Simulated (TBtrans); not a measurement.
# Electron transmission: furandithiol between two carbon chains

The transmission of furandithiol between two carbon chains, at zero bias (PBEsol in SIESTA and TBtrans, DZP basis). The grey steps count the channels that the perfect lead has open at each energy, the most that could pass. The atoms stand where they were built, without relaxation. Both spins are treated alike.

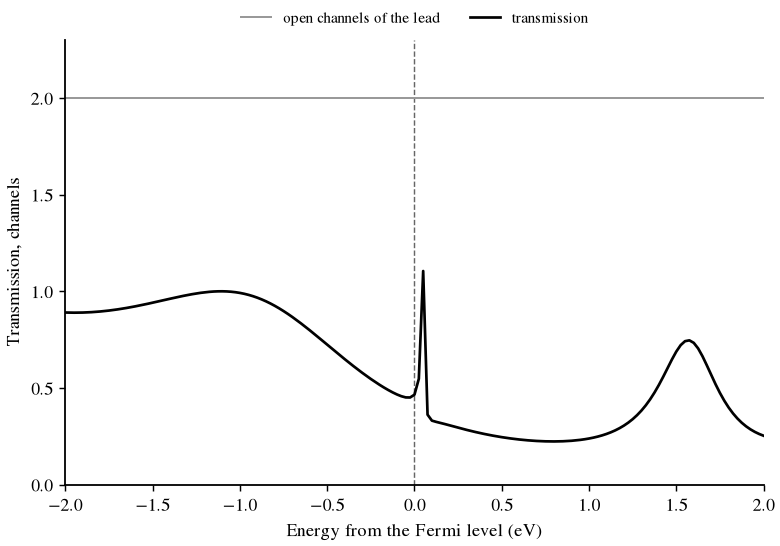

At the Fermi level the lead offers two channels for each spin, of which 0.465 gets through. That makes a conductance of 0.465 G₀ (G₀ = 2e²/h) at low temperature; averaged over the energies that count at 300 K it is 0.526 G₀. Within this window the smallest share passes near 0.8 eV: 0.22 of two channels. The leads are straight, evenly spaced chains, which a free chain of such atoms needn't be. Semilocal functionals put molecular levels too close to the Fermi level, which as a rule makes such conductances too large.

Values given without a source come from calculations.

Run time: 3.1 s on 4 MPI ranks of Arm Neoverse V1, shared host (TBtrans, transmission, PBEsol, H2C20S2O, 25 atoms, k-mesh 1×1×2, basis DZP, transverse mesh 1×1). The earlier runs whose files it reads are not counted.
